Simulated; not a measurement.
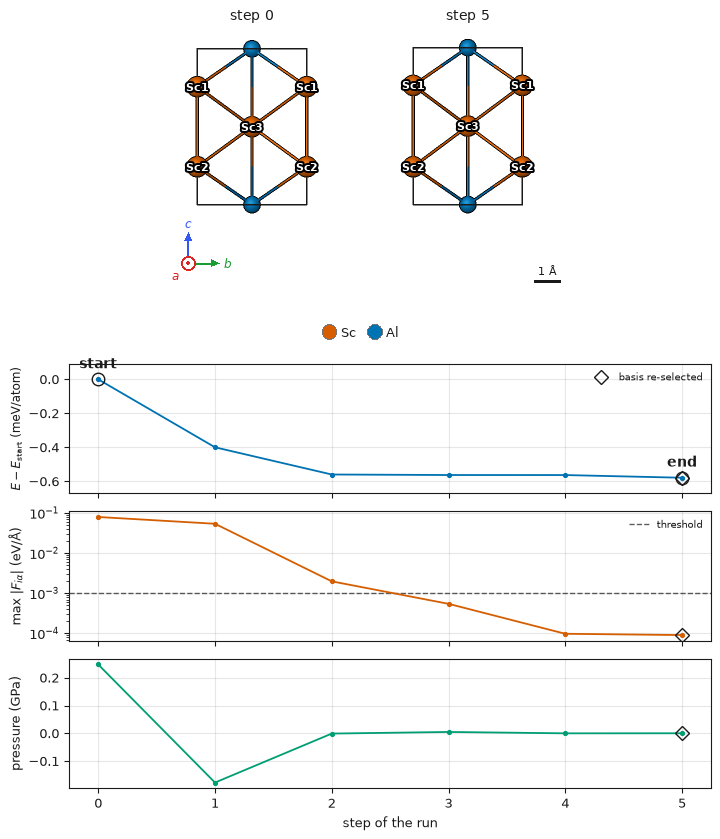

First and last geometry of a relaxation of a crystal of Sc₃Al (a generated structure, set up in Pmmm), with the history of the run. A ball-and-stick model of the cell of the calculation, seen along the a axis.

The calculation used DFT PBE, scalar-relativistic, plane waves, PAW. (plane-wave cutoff 420 eV; k-point mesh 14 × 10 × 8; occupations fermi dirac; smearing width 0.15 eV; no spin polarisation; cell and atoms relaxed; force threshold 0.001 eV/Å; at most 60 steps)

### What do the curves and the structures tell?

It converged. The largest moves relative to the cell, 0.013 Å, are those of Sc atoms. Al stays in place. The volume changes by +0.3 %, with a 3.248 → 3.245 Å (−0.1 %), b 4.375 → 4.360 Å (−0.3 %), c 6.222 → 6.271 Å (+0.8 %). Near-neighbour distances that change, for instance: Sc–Sc 3.198 → 3.250 Å, Al–Sc 3.111 → 3.136 Å, Sc–Sc 3.159 → 3.166 Å, Al–Sc 3.116 → 3.109 Å. The space group stays Pmmm (No. 47). The energy falls by 0.6 meV per atom in 4 accepted moves (5 points after the start). The largest force component goes from 0.08 to under 0.0001 eV/Å. The pressure goes from 0.25 to 0.00 GPa. The SCF was repeated once at an unchanged geometry on a basis and grid sized afresh for the cell, which shifted the energy by less than 0.05 meV per atom at most. The run took 71 s on 1 thread of AMD EPYC 9R45 96-Core Processor (Zen 5) (shared host), peak memory 0.69 GiB.

| step | E − E(0), meV/atom | largest force component, eV/Å | pressure, GPa | volume, Å³/atom | note |
| --- | --- | --- | --- | --- | --- |
| 0 | 0.00 | 0.0799 | 0.25 | 22.105 |  |
| 1 | -0.40 | 0.0542 | -0.18 | 22.240 |  |
| 2 | -0.56 | 0.0020 | 0.00 | 22.180 |  |
| 3 | -0.56 | 0.0005 | 0.01 | 22.179 |  |
| 4 | -0.56 | 0.0001 | 0.00 | 22.181 |  |
| 5 | -0.58 | 0.0001 | 0.00 | 22.181 | same geometry, new basis |
